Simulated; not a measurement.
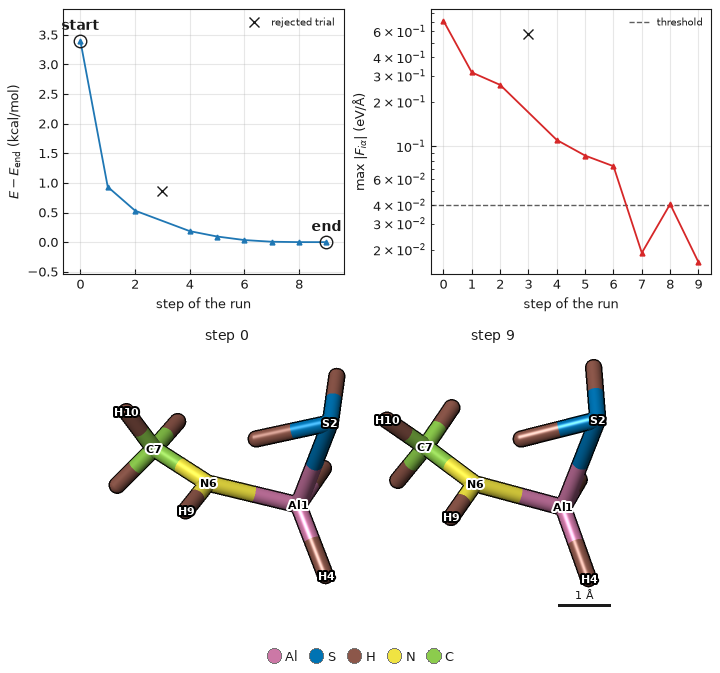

First and last geometry of a constrained relaxation of CH8AlNS, with the history of the run. Style: stick. Shown at a tilt.

The reaction that was planned forms Al1–N6, S2–H5 and breaks Al1–S2, H5–N6 (atoms numbered from 1 in input order).

These are results of an electronic-structure code, RKS PBE0-D4/def2-SVP, not measurements. (held fixed: the distance between atoms 1 (Al) and 6 (N), the distance between atoms 2 (S) and 5 (H), the distance between atoms 1 (Al) and 2 (S), the distance between atoms 5 (H) and 6 (N), counting from 1; force threshold 0.04 eV/Å; at most 150 steps)

Q: What do the curves and the structures tell?

A: It converged. An H atom moves most after the best rigid fit: 0.42 Å. Largest moves by element: H 0.42 Å, S 0.17 Å, C 0.12 Å, N 0.10 Å, Al 0.06 Å. Among the contacts that change: Al–H 1.541 → 1.591 Å, H–S 1.333 → 1.352 Å, C–H 1.090 → 1.102 Å, C–N 1.463 → 1.454 Å. Bond angles that change, for instance: Al–S–H 87.7° → 94.9°, Al–N–C 130.3° → 123.9°, S–Al–H 101.7° → 107.9°. Over 8 accepted moves (9 points after the start) the energy falls by 3.40 kcal/mol. The largest force component left free by the constraints goes from 0.71 to 0.016 eV/Å. The line search rejected the trial step at point 3 of the run, counted from 0. The run took 18 s on 4 threads of Arm Neoverse V1, on a shared host.
